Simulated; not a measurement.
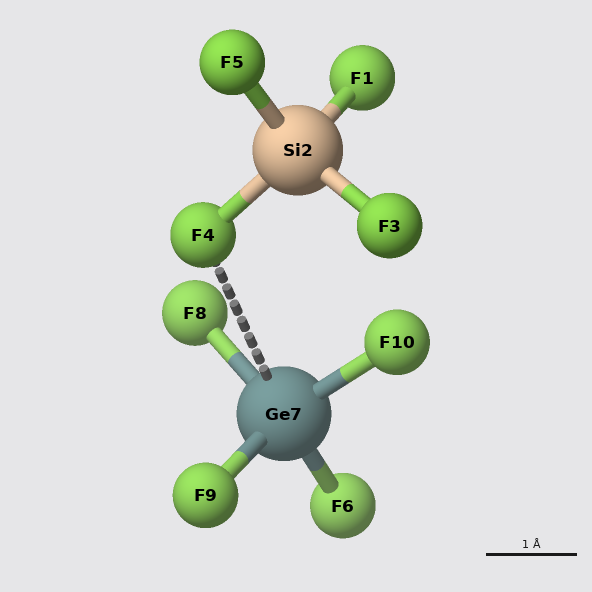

Two molecules or ions; the broken line marks their closest contact (measured against van der Waals radii). The geometry was computed by an optimisation with PBE0-D4/def2-TZVP. Program: an electronic-structure code.

> Which two species are they?

SiF4 and GeF4 (`F[Si](F)(F)F.[F][Ge]([F])([F])[F]`).

> How long is the contact?

F4···Ge7 is 3.12 Å.

Give the counterpoise-corrected interaction energy (kJ/mol, monomers kept as in the pair) with CCSD(T)/CBS (MP2 limit from def2-TZVPPD and def2-QZVPPD plus CCSD(T) − MP2); B2PLYP (frozen core)/def2-TZVPPD; PBE-D4/def2-TZVPPD; r2SCAN-D4/def2-TZVPPD; RHF-MP2 (frozen core)/def2-QZVPPD; BLYP-D4/def2-TZVPPD; revPBE-D4/def2-TZVPPD.

```csv
level,interaction energy (kJ/mol)
CCSD(T)/CBS (MP2 limit from def2-TZVPPD and def2-QZVPPD plus CCSD(T) − MP2),−9.5
B2PLYP (frozen core)/def2-TZVPPD,−3.8
PBE-D4/def2-TZVPPD,−10.8
r2SCAN-D4/def2-TZVPPD,−12.9
RHF-MP2 (frozen core)/def2-QZVPPD,−7.3
BLYP-D4/def2-TZVPPD,−12.7
revPBE-D4/def2-TZVPPD,−11.3
```

Timing: 18 of the runs behind this (inputs of 5 to 10 atoms) took 1.8 to 6 s of wall time each (median 2.6 s), on one NVIDIA H100 GPU, with 4 threads (processor not recorded). Some GPUs were shared, so the times are rough. The program was a development build.
